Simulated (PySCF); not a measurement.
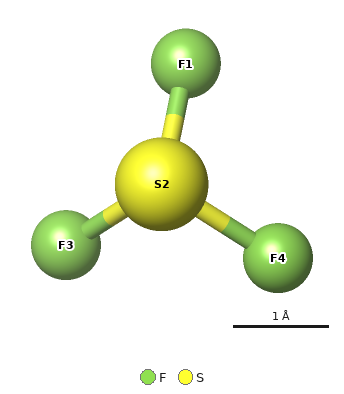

Fig. 1: The input geometry (ball-and-stick view, seen at a tilt; atoms are numbered from 1 in the order of the input).

## Single-point calculation of SF3 (charge +1)

The run: single-point calculation of SF3, charge +1, SMILES F[S+](F)F. Method and program: PBE0/def2-TZVPP, RKS, dispersion D4 (PySCF 2.14.0).

The geometry was optimised with PBE0-D4/def2-TZVP.

Input (run.py)
```python
from pyscf import gto, dft

mol = gto.Mole()
mol.atom = [
    ('F', (0.660480, 0.179996, 1.172693)),
    ('S', (0.441361, -0.061331, -0.293968)),
    ('F', (-0.548178, -1.189560, -0.217914)),
    ('F', (-0.494538, 1.074055, -0.598402)),
]
mol.spin = 0
mol.charge = 1
mol.verbose = 3
mol.max_memory = 1860
mol.basis = 'def2-tzvpp'
mol.build()

ks = dft.RKS(mol)
ks.xc = 'pbe0'
ks.grids.level = 5
ks.conv_tol = 1e-10
ks.disp = 'd4'
ks.kernel()
if not ks.converged:
    ks = ks.newton().run(ks.mo_coeff, ks.mo_occ)

etot = ks.e_tot
print('Final energy', etot)
```

Hardware: 1 thread of Arm Neoverse V2, 24 GiB of memory available, shared host.

Command:
```bash
OMP_NUM_THREADS=1 python run.py
```

The program's output
```
converged SCF energy = -697.071099245799
Final energy -697.0710992457992
```

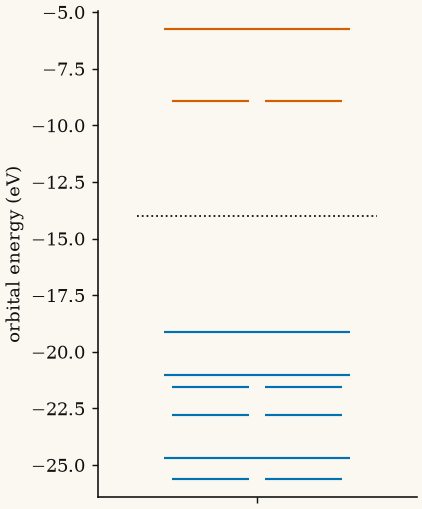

Fig. 2: Orbital energies near the frontier; the dotted line parts filled from empty levels, and levels within 0.02 eV of each other stand side by side. Highest filled −19.11 eV, lowest empty −8.94 eV, 10.17 eV apart.

Summary

```json
{"quantity": "outcome", "value": "converged"}
{"quantity": "total energy", "value": "−697.071099 hartree"}
{"quantity": "dispersion energy", "value": "−0.001466 hartree"}
{"quantity": "basis functions", "value": "135"}
{"quantity": "HOMO", "value": "−19.11 eV"}
{"quantity": "LUMO", "value": "−8.94 eV"}
{"quantity": "wall time", "value": "22 s"}
{"quantity": "peak memory", "value": "0.81 GiB"}
```

Further notes kept with the run: dipole of an ion depends on the origin.
